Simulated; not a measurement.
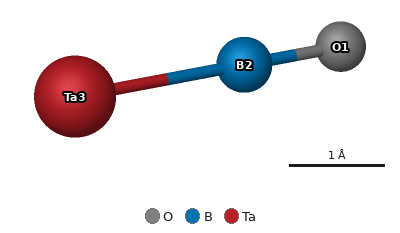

**Figure 1.** The starting structure (ball-and-stick view, seen at a tilt; atoms are numbered from 1 in the order of the input). Sticks mark near contacts.

# Geometry relaxation, with input and output: TaBO

- system: TaBO, multiplicity 3
- method: UKS PBE-D4/def2-SVPD

The geometry comes from this level: GFN2-xTB. Figures and captions count atoms from 1; the log counts them from 0 in places.

**Input file**
```yaml
crystal:
  periodic: [false, false, false]
  atoms:
    - { symbol: O, position_ang: [0.0, 0.0, -1.50859] }
    - { symbol: B, position_ang: [0.0, 0.0, -0.30366] }
    - { symbol: Ta, position_ang: [0.0, 0.0, 1.81225] }
magnetization:
  spin_polarized: true
  initial_magnetization: 2
basis:
  gaussian: { orbitals: def2-SVPD }
hamiltonian:
  xc: pbe
  dispersion: d4
relax:
  f_tol: 0.03
  max_steps: 200
```

Machine: 4 threads of Intel Xeon (Sapphire Rapids), 64 GiB of memory available, shared host.

Launch command:
```bash
dft run input.yaml --threads 4 --pin off --max-ram 10240MiB --backend cpu --events-out ev --progress --plain --runs-dir out
```

**What the program printed**
```
The last accepted step is kept in [file] (removed where the run ends without a failure and the disk answers)
Engine: dft, x86_64-unknown-linux-gnu
Functional definition: PBE
  parameter kappa = 0.804
  parameter beta = 0.06672455060314922
  exchange = pbe_x(kappa = kappa, mu = beta*pi^2/3)
  correlation = pbe_c(beta = beta)
660 factors; their error is unknown
mean field evaluation 1: about -4247.4042 eV, gradient 5.9e1 eV
mean field evaluation 2: about -3634.5614 eV, gradient 1.9e2 eV
mean field evaluation 4: about -4263.0392 eV, gradient 2.3e1 eV
mean field evaluation 8: about -4266.9688 eV, gradient 5.3e-1 eV
mean field evaluation 16: about -4266.9371 eV, gradient 1.9e-4 eV
mean field evaluation 32: about -4266.9408 eV, gradient 5.2e-5 eV
mean field evaluation 64: about -4265.7482 eV, gradient 8.3e-4 eV
mean field evaluation 96: about -4266.7441 eV, gradient 6.9e-2 eV
mean field evaluation 128: about -4266.7678 eV, gradient 4.4e-1 eV
mean field evaluation 160: about -4266.5713 eV, gradient 2.6e-1 eV
mean field evaluation 192: about -4266.6189 eV, gradient 1.0e0 eV
mean field evaluation 224: about -4266.6060 eV, gradient 4.0e0 eV
mean field evaluation 256: about -4266.9022 eV, gradient 3.9e-1 eV
mean field evaluation 288: about -4265.8717 eV, gradient 2.2e0 eV
mean field evaluation 320: about -4266.9408 eV, gradient 1.6e-7 eV
mean field -4266.94075189 eV, -156.8071803957 hartree, gradient 1.6e-7 eV, S^2 2.735498; 24 other end points of the search recorded, 0 dependent functions left out
the calculation of the forces begins
reference -4266.94078927 eV, -156.8071817693 hartree; 14, 12 occupied and 64, 66 virtual orbitals, 660 factors
WARN: the results are in doubt because the forces break the atoms' symmetry
relax step   1: F+E_penalty+E_count = -4267.01084962 eV  Δ(F+E_penalty+E_count) = +0.000e0 eV  max|allowed force component| = 2.434e0 eV/Å  Δτ_max = 0.0000 Å  (1140 SCF iters, accepted)
these checks for a lower state are left out or cut short: starts, cluster_reference, orbital_swaps, neighbouring_geometries, increment
660 factors; their error is unknown
mean field -4267.01668177 eV, -156.8099707672 hartree, gradient 3.9e-7 eV, S^2 2.739852; 0 other end points of the search recorded, 0 dependent functions left out
the calculation of the forces begins
reference -4267.01671922 eV, -156.8099721435 hartree; 14, 12 occupied and 64, 66 virtual orbitals, 660 factors
relax step   2: F+E_penalty+E_count = -4267.08632586 eV  Δ(F+E_penalty+E_count) = -7.548e-2 eV  max|allowed force component| = 2.265e-1 eV/Å  Δτ_max = 0.0651 Å  (199 SCF iters, accepted)
these checks for a lower state are left out or cut short: starts, cluster_reference, orbital_swaps, neighbouring_geometries, increment
660 factors; their error is unknown
mean field evaluation 352: about -4267.0170 eV, gradient 1.8e-5 eV
mean field -4267.01703622 eV, -156.8099837930 hartree, gradient 9.3e-6 eV, S^2 2.740268; 0 other end points of the search recorded, 0 dependent functions left out
the calculation of the forces begins
reference -4267.01707365 eV, -156.8099851685 hartree; 14, 12 occupied and 64, 66 virtual orbitals, 660 factors
relax step   3: F+E_penalty+E_count = -4267.08666001 eV  Δ(F+E_penalty+E_count) = -3.342e-4 eV  max|allowed force component| = 4.037e-2 eV/Å  Δτ_max = 0.0020 Å  (78 SCF iters, accepted)
these checks for a lower state are left out or cut short: starts, cluster_reference, orbital_swaps, neighbouring_geometries, increment
660 factors; their error is unknown
mean field -4267.01705173 eV, -156.8099843632 hartree, gradient 5.3e-11 eV, S^2 2.740362; 0 other end points of the search recorded, 0 dependent functions left out
the calculation of the forces begins
reference -4267.01708916 eV, -156.8099857384 hartree; 14, 12 occupied and 64, 66 virtual orbitals, 660 factors
relax step   4: F+E_penalty+E_count = -4267.08667248 eV  Δ(F+E_penalty+E_count) = -1.247e-5 eV  max|allowed force component| = 1.058e-3 eV/Å  Δτ_max = 0.0008 Å  (145 SCF iters, accepted)
these checks for a lower state are left out or cut short: starts, cluster_reference, orbital_swaps, neighbouring_geometries, increment
660 factors; their error is unknown
mean field evaluation 384: about -4267.0171 eV, gradient 1.1e-5 eV
mean field -4267.01705197 eV, -156.8099843717 hartree, gradient 8.8e-7 eV, S^2 2.740362; 0 other end points of the search recorded, 0 dependent functions left out
the calculation of the forces begins
reference -4267.01708939 eV, -156.8099857469 hartree; 14, 12 occupied and 64, 66 virtual orbitals, 660 factors
relax step   5: F+E_penalty+E_count = -4267.08667275 eV  Δ(F+E_penalty+E_count) = -2.645e-7 eV  max|allowed force component| = 8.387e-4 eV/Å  Δτ_max = 0.0002 Å  (178 SCF iters, accepted)
660 factors; their error is unknown
mean field evaluation 416: about -4267.0169 eV, gradient 1.7e-2 eV
mean field evaluation 448: about -4267.0169 eV, gradient 1.5e-3 eV
mean field evaluation 480: about -4267.0169 eV, gradient 3.1e-2 eV
mean field evaluation 512: about -4267.0169 eV, gradient 9.5e-4 eV
mean field evaluation 544: about -4267.0170 eV, gradient 8.2e-3 eV
mean field evaluation 576: about -4267.0170 eV, gradient 9.3e-3 eV
mean field evaluation 608: about -4267.0170 eV, gradient 3.4e-2 eV
mean field evaluation 640: about -4266.6571 eV, gradient 5.0e-1 eV
mean field evaluation 672: about -4266.8512 eV, gradient 1.7e0 eV
mean field evaluation 704: about -4267.0027 eV, gradient 2.6e-1 eV
mean field evaluation 736: about -4265.8779 eV, gradient 4.7e0 eV
mean field evaluation 768: about -4267.0095 eV, gradient 9.1e-2 eV
mean field evaluation 800: about -4266.9986 eV, gradient 7.1e-1 eV
mean field evaluation 832: about -4267.0171 eV, gradient 2.9e-2 eV
mean field evaluation 864: about -4267.0171 eV, gradient 6.1e-2 eV
mean field evaluation 896: about -4267.0170 eV, gradient 2.5e-4 eV
mean field evaluation 928: about -4267.0170 eV, gradient 7.1e-3 eV
mean field evaluation 960: about -4267.0170 eV, gradient 3.5e-2 eV
mean field evaluation 992: about -4267.0060 eV, gradient 2.1e-2 eV
```

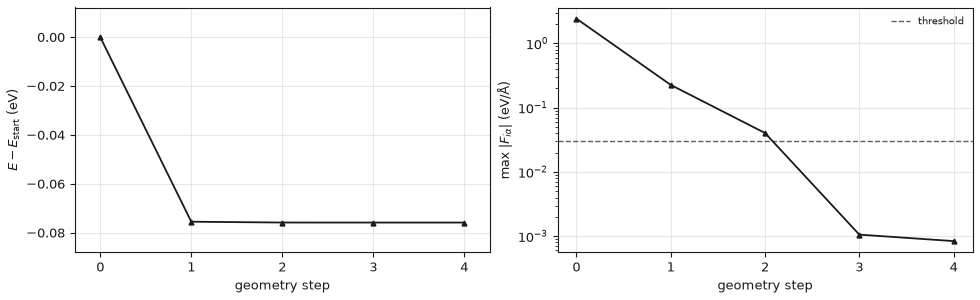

**Figure 2.** Progress of the relaxation, step by step (the first geometry is step 0 here and step 1 in the log).

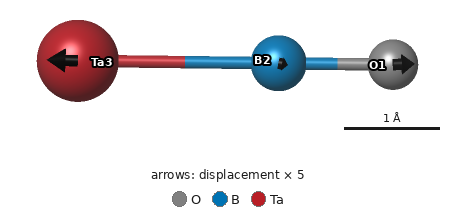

**Figure 3.** The starting structure with the displacements as black arrows, magnified 5 times (ball-and-stick view, seen at a tilt). The two geometries are laid on each other by the best rigid fit. The atom that moves furthest after the best rigid fit is Ta3 (0.066 Å). By element the largest moves are Ta 0.066 Å, O 0.046 Å, B 0.020 Å. Among the contacts that change: B2–Ta3 2.116 → 2.201 Å, O1–B2 1.205 → 1.232 Å. Over 4 geometry steps the energy falls by 0.076 eV. Largest force component: 2.4 eV/Å at the start, 0.00084 eV/Å at the end. (Atoms are counted from 1 in the order of the input.)

```
mean field -4267.01705197 eV, -156.8099843717 hartree, gradient 8.8e-7 eV, S^2 2.740362; 12 other end points of the search recorded, 0 dependent functions left out
the calculation of the forces begins
reference -4267.01708939 eV, -156.8099857469 hartree; 14, 12 occupied and 64, 66 virtual orbitals, 660 factors
Total energy: -4267.08671017 eV, -156.8125442635 hartree
Atom 0 at     0.000000     0.002695    -1.554829 Å, force     0.000000     0.000243     0.000808 eV/Å
Atom 1 at    -0.000000    -0.004148    -0.323295 Å, force    -0.000000    -0.000382    -0.000839 eV/Å
Atom 2 at     0.000000     0.001453     1.878125 Å, force     0.000000     0.000139     0.000030 eV/Å
Dipole moment:    -0.000000    -0.009771     1.244597 e Å
```

**Trajectory as extended XYZ (Å, eV, eV/Å), 5 frames, from step=1 to step=5**
```
3
Properties=species:S:1:pos:R:3:forces:R:3 step=1 energy=-4267.01085
O     0.0000    0.0000   -1.5086    0.0000   0.0104  -2.4344
B     0.0000    0.0000   -0.3037    0.0000  -0.0163   1.3405
Ta    0.0000    0.0000    1.8122    0.0000   0.0059   1.0940
3
Properties=species:S:1:pos:R:3:forces:R:3 step=2 energy=-4267.08633
O     0.0000    0.0013   -1.5530    0.0000   0.0049  -0.2265
B     0.0000   -0.0019   -0.3244    0.0000  -0.0072   0.2230
Ta    0.0000    0.0007    1.8774    0.0000   0.0024   0.0035
3
Properties=species:S:1:pos:R:3:forces:R:3 step=3 energy=-4267.08666
O     0.0000    0.0021   -1.5548    0.0000   0.0020  -0.0342
B     0.0000   -0.0032   -0.3237    0.0000  -0.0031   0.0404
Ta    0.0000    0.0011    1.8785    0.0000   0.0010  -0.0062
3
Properties=species:S:1:pos:R:3:forces:R:3 step=4 energy=-4267.08667
O     0.0000    0.0025   -1.5548    0.0000   0.0007   0.0007
B     0.0000   -0.0039   -0.3233    0.0000  -0.0011  -0.0005
Ta    0.0000    0.0014    1.8781    0.0000   0.0004  -0.0002
3
Properties=species:S:1:pos:R:3:forces:R:3 step=5 energy=-4267.08667
O     0.0000    0.0027   -1.5548    0.0000   0.0002   0.0008
B     0.0000   -0.0041   -0.3233    0.0000  -0.0004  -0.0008
Ta    0.0000    0.0015    1.8781    0.0000   0.0001   0.0000
```

**Summary**

```json
{"quantity": "outcome", "value": "converged"}
{"quantity": "total energy", "value": "−4267.0867 eV"}
{"quantity": "mean-field energy", "value": "−4267.0171 eV"}
{"quantity": "⟨S²⟩", "value": "2.740"}
{"quantity": "SCF solution under orbital rotations", "value": "stable"}
{"quantity": "largest force (length of the vector) at the end", "value": "0.001 eV/Å"}
{"quantity": "wall time", "value": "1.8 min (CPU time 7 min)"}
{"quantity": "peak memory", "value": "0.2 GiB"}
```

⟨S²⟩ is 2.74 against 2.00 for a pure state: the solution is spin-contaminated.
